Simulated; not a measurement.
The calculation's input:

```
crystal:
  periodic: [false, false, false]
  atoms:
    - {symbol: C, position_ang: [-2.114499, -0.008098, -0.135949]}
    - {symbol: C, position_ang: [-0.976349, -0.100571, 0.275580]}
    - {symbol: B, position_ang: [0.447191, -0.196165, 0.720684]}
    - {symbol: Zn, position_ang: [1.984543, 0.220159, -0.615824]}
    - {symbol: H, position_ang: [-3.118410, 0.069466, -0.485020]}
    - {symbol: H, position_ang: [0.643516, -0.517005, 1.858569]}
    - {symbol: H, position_ang: [3.134008, 0.532205, -1.618039]}
basis:
  gaussian: {orbitals: def2-TZVPP}
hamiltonian: {xc: pbe0, dispersion: d4}
output: {orbitals: {seedname: orbitals}}
```

Run with:

```sh
dft run in.yaml --threads 2 --pin off --events-out ev --progress --plain --max-ram 4352MiB
```

Geometry: PBE0-D4/def2-TZVP.

Level of theory: RKS PBE0-D4/def2-TZVPP.

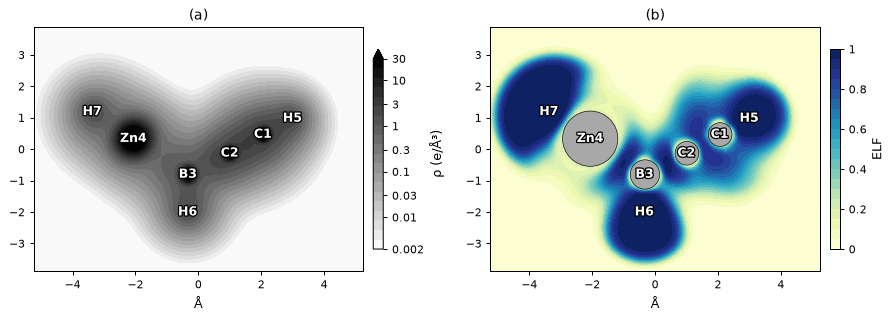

C₂H₃BZn. (a) total electron density; (b) electron localisation function on the molecular plane. Grey discs cover the atomic cores in the ELF map.

What do the fields say about this system?

Atoms in the plane: C, B, Zn and H. C–C (1.21 Å): ρ is about 2.9 e/Å³ halfway; the ELF peaks at about 0.85 between the atoms; a multiple bond. C–B (1.49 Å): ρ is about 1.6 e/Å³ halfway; the ELF peaks at about 0.95 between the atoms; localised, covalent bonding. Zn–B (2.08 Å): the density is about 0.63 e/Å³ at the midpoint; the ELF peaks at about 0.95 in the valence shell of B, 0.8 Å from its nucleus, and is about 0.60 at the midpoint. C–H (1.07 Å): ρ is about 2.1 e/Å³ halfway; the ELF climbs to about 1 towards the hydrogen, as it does in any bond to H (an ordinary covalent bond to hydrogen). B–H (1.20 Å): ρ at the midpoint is about 1.2 e/Å³; the ELF climbs to about 1 towards the hydrogen (an ordinary covalent bond to hydrogen).

Timing: the PBE0-D4/def2-TZVPP single point behind this (7 atoms in its input) needed 3.2 s (wall time) on 2 threads of Arm Neoverse V2. The host was shared with other jobs. The program was a development build.
